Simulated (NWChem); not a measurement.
GeH3O (charge +1): single-point calculation

GeH3O, charge +1, computed with HF/3-21G, RHF (NWChem 7.3.0).

The geometry is that of the parent species in another charge or spin state. The geometry comes from this level: PBE0-D4/def2-TZVP.

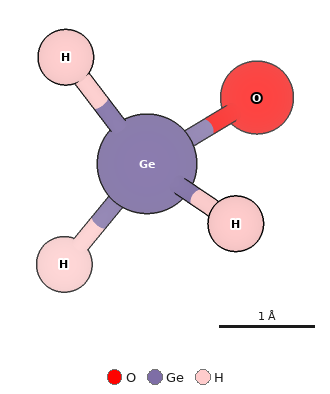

**Figure 1.** The input geometry (ball-and-stick view, seen at a tilt). Sticks mark near contacts. Bond lengths as drawn: Ge–H 1.54 Å and Ge–O 1.79 Å.

Summary

```json
{"quantity": "outcome", "value": "converged"}
{"quantity": "total energy", "value": "−2141.019938 hartree"}
{"quantity": "basis functions", "value": "37"}
{"quantity": "HOMO", "value": "−19.34 eV"}
{"quantity": "LUMO", "value": "−10.04 eV"}
{"quantity": "hardware", "value": "1 thread of Intel Xeon (Granite Rapids), 16 GiB of memory available, shared host"}
{"quantity": "wall time", "value": "5.4 s"}
{"quantity": "peak memory", "value": "0.094 GiB"}
```

The input
```python
from ase import Atoms
from ase.calculators.nwchem import NWChem

mol = Atoms(['O', 'Ge', 'H', 'H', 'H'], positions=[
    [-1.443900, 0.418600, 0.777300],
    [0.072300, -0.056300, -0.056900],
    [-0.162200, -0.091200, -1.574700],
    [0.548000, -1.418100, 0.471500],
    [1.035700, 1.073400, 0.341400],
])

calc = NWChem(
    label='sp',
    theory='scf',
    memory='2200 mb',
    basis='3-21G',
    basispar='spherical bse',
    charge=1,
    scf={'nopen': '0', 'rhf': None, 'thresh': '1e-08', 'maxiter': '80'},
    task='energy',
)
mol.calc = calc

e = mol.get_potential_energy()
print(f"E = {e:.6f} eV")
print("dipole (e A):", mol.get_dipole_moment().round(4))
```

File sp.nwi
```
title "sp"

permanent_dir sp

scratch_dir sp

start sp

geometry units angstrom nocenter noautosym noautoz
  O  -1.4439000000000000e+00 4.1860000000000003e-01 7.7729999999999999e-01
  Ge 7.2300000000000003e-02 -5.6300000000000003e-02 -5.6899999999999999e-02
  H  -1.6220000000000001e-01 -9.1200000000000003e-02 -1.5747000000000000e+00
  H  5.4800000000000004e-01 -1.4180999999999999e+00 4.7149999999999997e-01
  H  1.0357000000000001e+00 1.0733999999999999e+00 3.4139999999999998e-01
end

charge 1

memory 2200 mb

basis spherical bse noprint
   * library 3-21G
end

scf
  nopen 0
  rhf
  thresh 1e-08
  maxiter 80
end

task scf energy
```

Command:
```bash
export ASE_NWCHEM_COMMAND="nwchem PREFIX.nwi > PREFIX.nwo"
python run.py
```

The program's output
```
E = -58260.120009 eV
dipole (e A): [-0.2349  0.126   0.168 ]
```

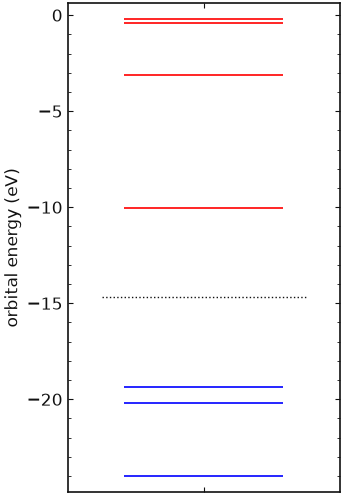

**Figure 2.** Orbital energies near the frontier; the dotted line parts filled from empty levels, and levels within 0.02 eV of each other stand side by side. Highest filled −19.34 eV, lowest empty −10.04 eV, 9.30 eV apart.

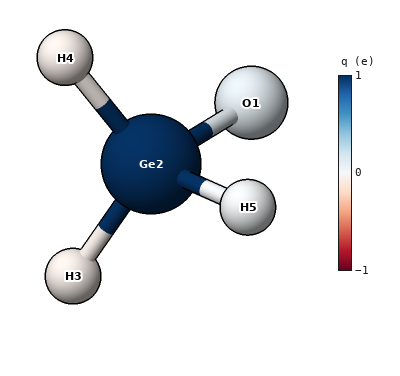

**Figure 3.** Mulliken charges, as the colour of each atom (ball-and-stick view, seen at a tilt; atoms are numbered from 1 in the order of the input; Mulliken charges depend strongly on the basis). By element: O +0.09, Ge +0.99 and H −0.05 to +0.02 e.
